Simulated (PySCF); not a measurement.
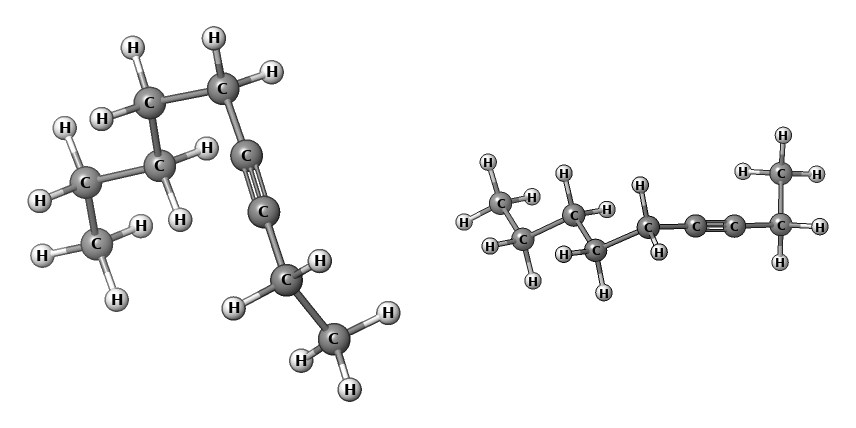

Two views of one molecule.

Count the atoms of each element.

C₉H₁₆, 25 atoms: 9 carbon and 16 hydrogen.

Count the bonded pairs by element.

16 C–H, 8 C–C.

Describe its rings.

It has no ring.

The parts below concern this one geometry. Atoms keep their numbers from picture to picture. The geometry was computed by an optimisation with PBE0-D3(BJ)/def2-SVP. No frequency run is at hand to confirm it as a minimum.

Symmetry

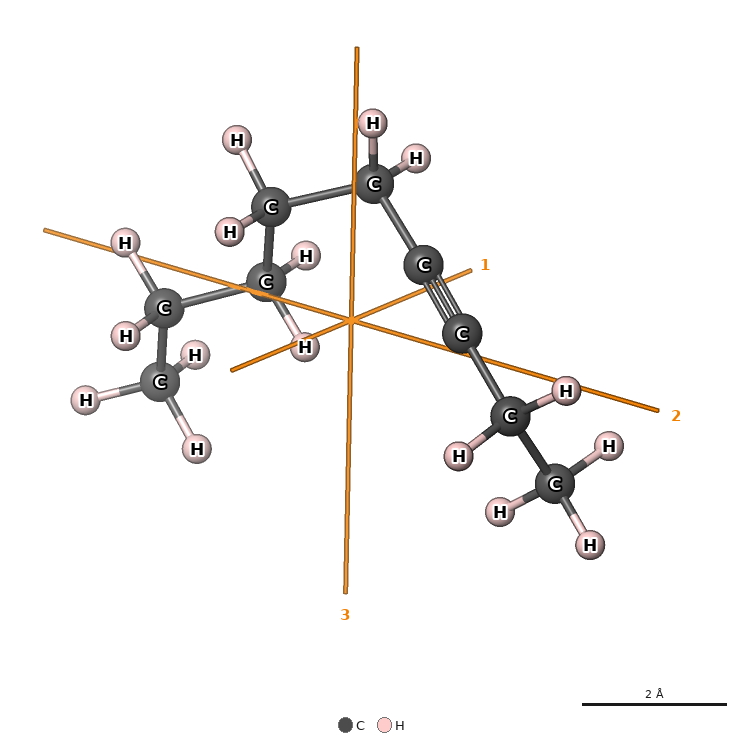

The three principal axes of inertia are drawn and numbered. Depth is shown by fading: the farther an atom, the more it takes the colour of the background. No frequency run is at hand to confirm it as a minimum. Masses are those of the most abundant isotopes; constants are for the rigid equilibrium geometry.

Which line is the a axis (least moment of inertia), which b and which c?

a is line 2, b is line 3, c is line 1; the moments are 238, 802, 988 u Å².

Classify the rotor and give the rotational constants (cm⁻¹).

An asymmetric top (C1): A = 0.0709, B = 0.0210, C = 0.0171 cm⁻¹. Ray's parameter κ is −0.85, close to the prolate limit.

Electronic properties

No frequency run is at hand to confirm it as a minimum. Properties computed with PBE0/pcSseg-1 in chloroform (IEF-PCM) (PySCF 2.14.0).

Predict the main results.

- dipole moment: 0.17 D
- HOMO energy (Kohn–Sham orbital): −7.20 eV
- LUMO energy (Kohn–Sham orbital): 1.19 eV
- HOMO–LUMO gap: 8.39 eV

NMR shielding

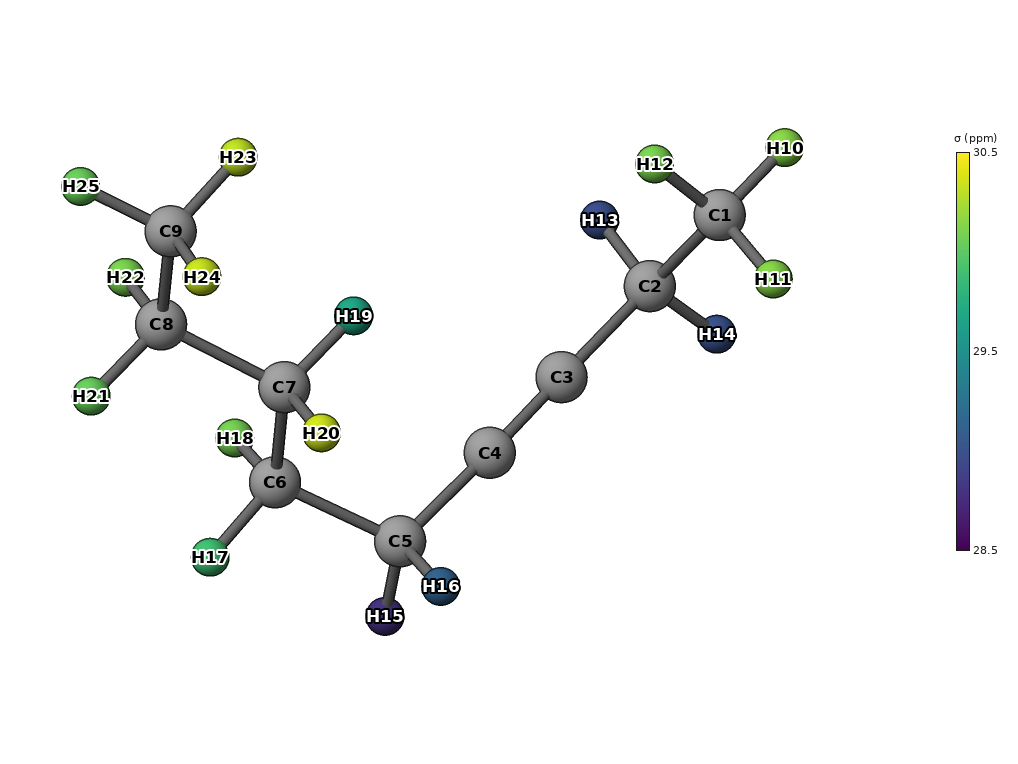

Atoms are coloured by their isotropic NMR shieldings (H only, the others grey). No frequency run is at hand to confirm it as a minimum. Method: GIAO PBE0/pcSseg-1 NMR shielding, non-relativistic, IEF-PCM acetonitrile (PySCF 2.14.0).

Which H atom is the most shielded (lowest chemical shift)?

H20 (30.35 ppm).

Which H atom is the least shielded (highest chemical shift)?

H15 (28.79 ppm).

How wide is the range of H shifts?

1.56 ppm.

List the isotropic NMR shieldings of the H atoms.

```tsv
atom	σ (ppm)
H10	30.14
H11	30.14
H12	30.10
H13	28.99
H14	29.00
H15	28.79
H16	29.13
H17	29.90
H18	30.08
H19	29.70
H20	30.35
H21	30.04
H22	30.10
H23	30.30
H24	30.33
H25	30.04
```

Charges

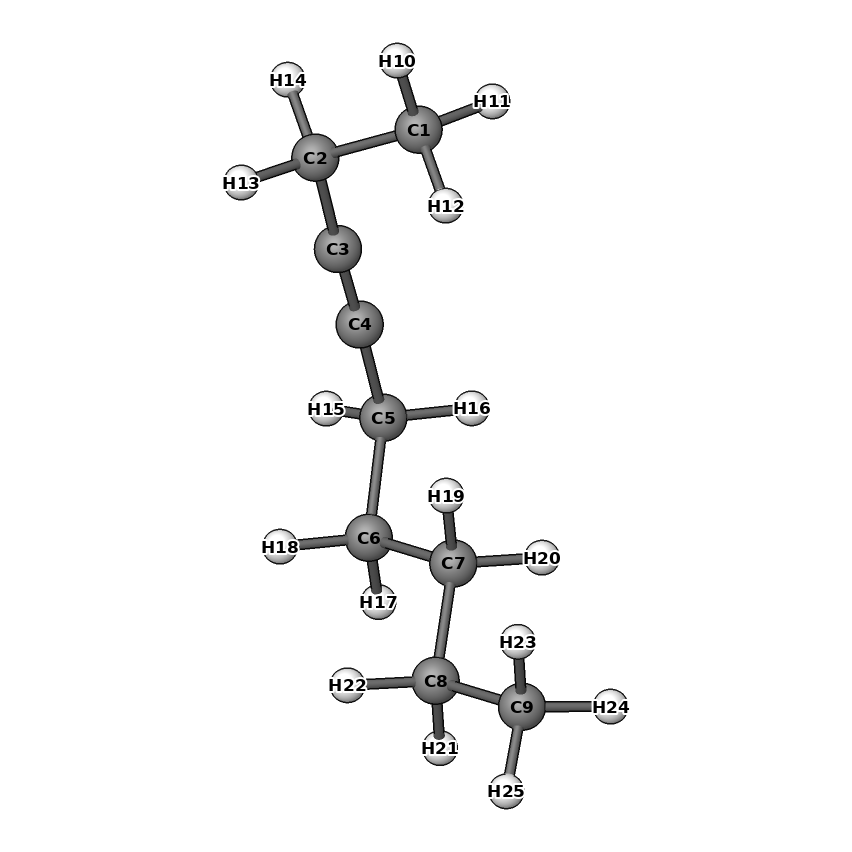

The questions are on ESP-fitted charges. No frequency run is at hand to confirm it as a minimum. Properties computed with PBE0/pcSseg-1 in acetonitrile (IEF-PCM) (PySCF 2.14.0).

Which atom carries the highest charge (most positive or least negative)?

C2 (0.30 e).

And the lowest?

C9 (−0.38 e).

List the ESP-fitted charges.

| atom | value (e) |
| --- | --- |
| C1 | −0.32 |
| C2 | 0.30 |
| C3 | −0.26 |
| C4 | −0.21 |
| C5 | −0.02 |
| C6 | −0.10 |
| C7 | 0.05 |
| C8 | 0.17 |
| C9 | −0.38 |
| H10 | 0.08 |
| H11 | 0.09 |
| H12 | 0.09 |
| H13 | 0.02 |
| H14 | 0.01 |
| H15 | 0.09 |
| H16 | 0.09 |
| H17 | 0.03 |
| H18 | 0.05 |
| H19 | 0.01 |
| H20 | 0.00 |
| H21 | −0.02 |
| H22 | −0.02 |
| H23 | 0.08 |
| H24 | 0.08 |
| H25 | 0.10 |

Wall times with 25 atoms in the input: PBE0/pcSseg-1 NMR shielding (2 runs), 67 to 68 s each; PBE0-D3(BJ)/def2-SVP geometry optimisation, 1.9 min. They ran on one thread (processor not recorded). The times give a sense of scale, and aren't a controlled comparison.
